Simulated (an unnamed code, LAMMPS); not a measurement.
# Liquid K(F,Br) at 1100 K (94 atoms): cheaper and dearer calculations compared, part 4 of 4

Aim: see how far forces, energy, pressure and gap of liquid K(F,Br) at 1100 K (94 atoms) move when the settings change, and what each change costs. A setting counts as converged where the r.m.s. difference of forces stays under 1 % of the r.m.s. force.

unnamed code; Kohn-Sham DFT, PBE, PAW (set soft_2), plane waves.

The cell: 47 K, 18 F and 29 Br. The network of bonds at the start is that of the classical potential that made the cell. The ion parameters were fitted for water, not for melts. Only the Γ point is sampled, in a cell whose shortest periodic width is 15 Å.

So far, gap on the k-mesh (eV): step 12 (what the reference run shows) 2.63. Also density (g/cm³): step 12 2.01.

**13. Structure statistics**

Bonds and neighbours are counted at the geometry of the runs.

Density 2.01 g/cm³, 39.52 Å³ an atom.

Pair distribution functions g(r), in bins of 0.2 Å:

| r (Å) | total | K-K | K-Br | K-F | Br-Br | Br-F | F-F |
| --- | --- | --- | --- | --- | --- | --- | --- |
| 2.30 | 0.06 | 0.00 | 0.00 | 0.32 | 0.00 | 0.00 | 0.00 |
| 2.50 | 0.85 | 0.00 | 0.00 | 4.45 | 0.00 | 0.00 | 0.00 |
| 2.70 | 0.87 | 0.00 | 0.00 | 4.54 | 0.00 | 0.00 | 0.00 |
| 2.90 | 1.23 | 0.00 | 0.75 | 5.22 | 0.00 | 0.00 | 0.00 |
| 3.10 | 1.73 | 0.00 | 4.02 | 2.21 | 0.00 | 0.00 | 1.93 |
| 3.30 | 1.57 | 0.36 | 4.50 | 0.33 | 0.00 | 0.00 | 0.85 |
| 3.50 | 1.20 | 0.75 | 2.14 | 1.15 | 0.00 | 0.23 | 2.92 |
| 3.70 | 1.06 | 1.27 | 1.44 | 0.25 | 0.76 | 1.27 | 0.68 |
| 3.90 | 0.81 | 1.92 | 0.35 | 0.12 | 0.70 | 0.74 | 1.16 |
| 4.10 | 0.93 | 1.52 | 0.58 | 0.53 | 0.81 | 0.84 | 2.70 |
| 4.30 | 1.34 | 1.67 | 0.53 | 0.38 | 2.49 | 2.77 | 3.48 |
| 4.50 | 0.94 | 0.86 | 0.49 | 0.43 | 1.39 | 2.36 | 2.27 |
| 4.70 | 0.84 | 1.14 | 0.44 | 0.79 | 0.96 | 1.04 | 1.64 |
| 4.90 | 0.89 | 1.56 | 0.41 | 0.59 | 1.17 | 0.94 | 1.14 |
| 5.10 | 0.90 | 1.29 | 0.58 | 0.53 | 1.37 | 1.20 | 0.70 |
| 5.30 | 1.12 | 1.23 | 0.66 | 1.13 | 1.39 | 1.81 | 1.30 |
| 5.50 | 0.85 | 0.89 | 0.64 | 0.81 | 1.27 | 0.84 | 1.52 |
| 5.70 | 1.04 | 1.19 | 0.73 | 1.02 | 1.64 | 1.23 | 0.56 |
| 5.90 | 1.09 | 0.96 | 0.91 | 1.55 | 1.01 | 1.22 | 0.78 |
| 6.10 | 1.05 | 0.75 | 1.25 | 1.59 | 1.03 | 0.61 | 0.00 |
| 6.30 | 0.99 | 0.84 | 1.36 | 0.97 | 1.33 | 0.35 | 0.23 |
| 6.50 | 1.06 | 1.04 | 1.23 | 1.23 | 0.91 | 0.60 | 0.65 |
| 6.70 | 0.94 | 0.66 | 1.21 | 1.24 | 0.70 | 0.63 | 0.81 |
| 6.90 | 0.98 | 0.93 | 1.34 | 1.14 | 0.22 | 0.53 | 0.95 |
| 7.10 | 0.97 | 0.77 | 1.18 | 1.32 | 1.04 | 0.51 | 0.18 |
| 7.30 | 1.04 | 0.98 | 1.20 | 1.08 | 0.59 | 1.01 | 1.02 |
| 7.50 | 1.06 | 0.97 | 1.06 | 1.21 | 1.00 | 0.91 | 1.61 |

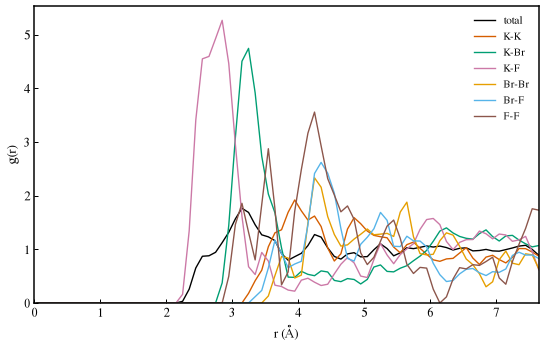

Pair distribution functions, lightly smoothed.

Bonds by pair of elements; cutoffs follow the first minimum of g(r), held within bounds set by covalent radii, and pairs that aren't listed don't count as bonded:

| pair A-B | cutoff (Å) | bonds | mean length (Å) | spread (Å) | shortest (Å) | B about A | A about B |
| --- | --- | --- | --- | --- | --- | --- | --- |
| K-Br | 3.93 | 132 | 3.33 | 0.224 | 2.90 | 2.81 | 4.55 |
| K-F | 3.33 | 75 | 2.80 | 0.22 | 2.35 | 1.60 | 4.17 |

The cutoff for K-F falls short of the minimum of g(r), so counts run low and odd coordinations can be artefacts.

How many atoms have how many bonded neighbours:

| element | mean | 2 | 3 | 4 | 5 | 6 | 7 |
| --- | --- | --- | --- | --- | --- | --- | --- |
| Br | 4.55 | 1 | 1 | 13 | 10 | 3 | 1 |
| F | 4.17 | 0 | 2 | 11 | 5 | 0 | 0 |
| K | 4.40 | 0 | 5 | 23 | 14 | 5 | 0 |

The surroundings of K5, which bears the longest force, nearest first, numbered as they follow in the input and with coordinates relative to it.

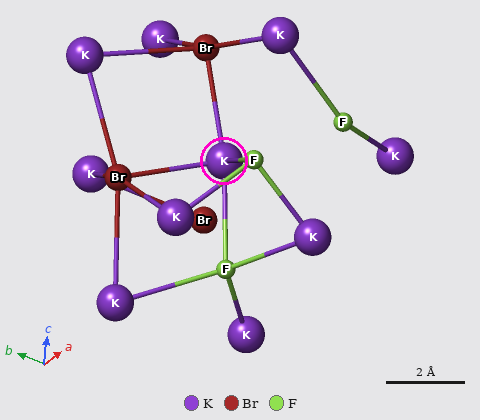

The atoms of the table, within 4.9 Å (arrows a, b, c point along x, y, z); some may hide others; the central atom is ringed.

| atom | x | y | z | distance (Å) | bonds | intrinsic-atomic-orbital charge (e) | Fx | Fy | Fz (eV/Å) |
| --- | --- | --- | --- | --- | --- | --- | --- | --- | --- |
| K5 | 0.00 | 0.00 | 0.00 | 0.00 | 5 | 0.79 | 0.33 | -1.19 | -0.29 |
| Br72 | -2.25 | 1.83 | -0.23 | 2.90 | 7 | -0.71 | -0.67 | 0.66 | 0.04 |
| F58 | -1.62 | -1.31 | -2.04 | 2.91 | 4 | -0.88 | 0.08 | 0.21 | 0.47 |
| Br86 | 1.24 | 1.61 | 2.23 | 3.01 | 5 | -0.73 | -0.05 | 0.26 | 0.14 |
| F64 | -1.82 | -1.88 | 1.59 | 3.06 | 4 | -0.88 | -0.13 | 0.22 | 0.16 |
| F48 | 1.68 | -2.44 | 1.39 | 3.27 | 4 | -0.87 | -0.41 | 0.09 | -0.01 |
| K29 | -1.26 | -3.56 | -0.34 | 3.79 | 4 | 0.82 | 0.04 | 0.05 | 0.21 |
| Br66 | 1.84 | 1.43 | -3.17 | 3.93 | 4 | -0.75 | -0.29 | -0.13 | 0.29 |
| K35 | -3.95 | -0.95 | 0.42 | 4.08 | 4 | 0.83 | 0.13 | -0.43 | -0.22 |
| K33 | 0.51 | -0.95 | 3.93 | 4.08 | 4 | 0.81 | -0.17 | -0.40 | -0.12 |
| K12 | 0.08 | 3.94 | -1.99 | 4.41 | 5 | 0.81 | -0.33 | 0.20 | -0.26 |
| K15 | -1.07 | 3.87 | 2.13 | 4.55 | 4 | 0.82 | -0.02 | 0.42 | -0.25 |
| K11 | -0.68 | -1.60 | -4.31 | 4.64 | 3 | 0.80 | -0.20 | -0.07 | 0.42 |
| K25 | 3.70 | -2.97 | -0.32 | 4.75 | 4 | 0.83 | -0.31 | 0.03 | 0.98 |
| K36 | -3.82 | 0.62 | -2.83 | 4.79 | 5 | 0.81 | 0.24 | -0.39 | -0.11 |
| K18 | 2.83 | 3.87 | 0.89 | 4.88 | 5 | 0.79 | 0.11 | 0.40 | 0.16 |

The column of bonds counts only the pairs K-Br within 3.93 Å, K-F within 3.33 Å; other neighbours, such as metal atoms beside each other in a compound, aren't counted, and periodic images can show an atom twice.

**14. What came out**

| Item | Value |
| --- | --- |
| free energy per atom | -1783.7111 eV/atom |
| pressure | -0.4399 GPa |
| r.m.s. force component | 0.2977 eV/Å |
| gap (highest filled to lowest empty level) | 2.627 eV |
| wall time of the 8 DFT runs | 21 min |

Tightening the reference moves its forces by 0.028 % with a cutoff of 500 eV, within the tolerance. No finished run tests a denser k-mesh on its own, so convergence there is open. Of the other numerical variants, support functions medium (0.096 %) stays within 1 % of the reference; cutoff 200 eV (16 %) lies over 1 %. Hamiltonian.dispersion = "d4" (19 %) is in doubt, since the dispersion model switches parameters near this geometry. Among the changes of functional, dispersion, potentials or spin set against this reference that can be judged, functional LDA moves the forces most, by 87 meV/Å r.m.s. (29 %). Left aside here: spin polarised (0.006 meV/Å) and hamiltonian.dispersion = "d4" (57 meV/Å). At 94 atoms the run with support functions medium takes roughly 5.2 times the time of plane waves (whose run also made extra analyses, so the like-for-like ratio is larger), in 21 SCF cycles against 10. In energy the support functions at preset levels lie below plane waves at 420 eV. Their grid holds more waves than that cutoff, so part of the difference is likely the reference's own basis error.

Between filled and empty levels lie 2.63 eV (at Γ alone); a semilocal functional tends to put such gaps too low. In a disordered cell it changes from sample to sample and from frame to frame.

Caveats: The force components of 0.30 eV/Å r.m.s. reflect the temperature of the frame as well as the gap between the generating potential and DFT. The pressure of a single frame lacks the kinetic term.

Measured cost of this study's runs, whether or not they are used above (K47Br29F18, 94 atoms), on shared hosts:

| program | run | level | k-mesh | cutoff | hardware | wall time |
| --- | --- | --- | --- | --- | --- | --- |
| unnamed code | SCF and DOS | PBE | 1×1×1 | 420 eV | 8 threads of Arm Neoverse N1 | 82 s |
| unnamed code | SCF and DOS | r2SCAN+rVV10 | 1×1×1 | 500 eV | 8 threads of Arm Neoverse N1 | 6.3 min |
| unnamed code | SCF and DOS | PBE, spin-polarised | 1×1×1 | 420 eV | 8 threads of Arm Neoverse N1 | 1.8 min |
| unnamed code | SCF and DOS | PBE, medium-accuracy support functions | 1×1×1 | 631 eV | 8 threads of Arm Neoverse N1 | 7 min |
| unnamed code | SCF and DOS | PBE | 1×1×1 | 500 eV | 8 threads of Arm Neoverse N1 | 91 s |
| unnamed code | SCF and DOS (altered settings) | PBE | 1×1×1 | 200 eV | 8 threads of Arm Neoverse N1 | 29 s |
| unnamed code | SCF and DOS | LDA | 1×1×1 | 420 eV | 8 threads of Arm Neoverse N1 | 66 s |
| unnamed code | SCF and DOS | PBE+D4 | 1×1×1 | 420 eV | 8 threads of Arm Neoverse N1 | 73 s |

[Hosts, paths, dates, database ids (printed as entryN), source tags and the programs' standing remarks are cut or masked in the printed files.]
